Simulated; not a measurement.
# States layer by layer in 2H-WSeTe bilayer, like faces together

The density of states of 2H-WSeTe bilayer, like faces together, projected onto the atoms of each layer (PBE-D3(BJ), 18 × 18 k-points in the plane). Symbols along the top name the layers, the dashed line is the valence edge. The brightest or darkest 1 % of values share one colour.

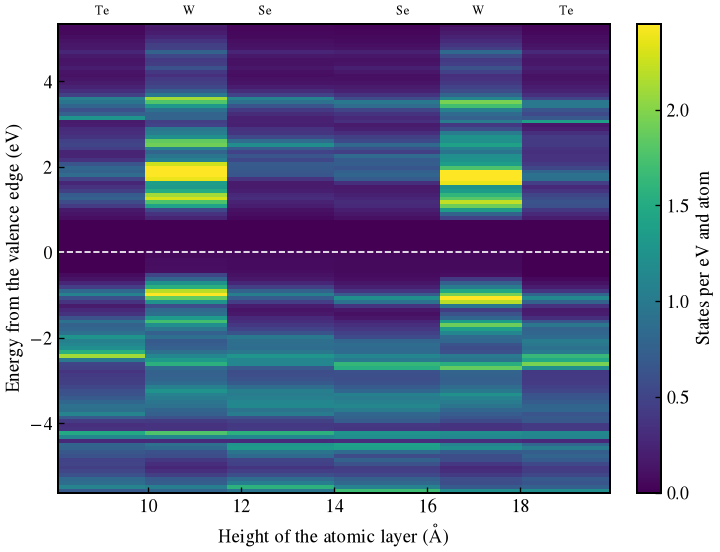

On this mesh of k-points the gap is 0.74 eV, and no layer has states in it. In the top 1 eV of the valence band the W layer at 10.9 Å has the most states per atom (0.77 per eV), in the lowest 1 eV of the conduction band the W layer at 17.1 Å (1.60). Spin–orbit coupling is left out. Whether such a sheet can be made isn't tested here.

Values given without a source come from calculations.

The run (SCF, bands and DOS, PBE-D3(BJ), TeWSe, 6 atoms, k-mesh 18×18×1, cutoff 420 eV) took 29 s on 4 threads of Intel Xeon Platinum 8559C (Emerald Rapids), shared host.
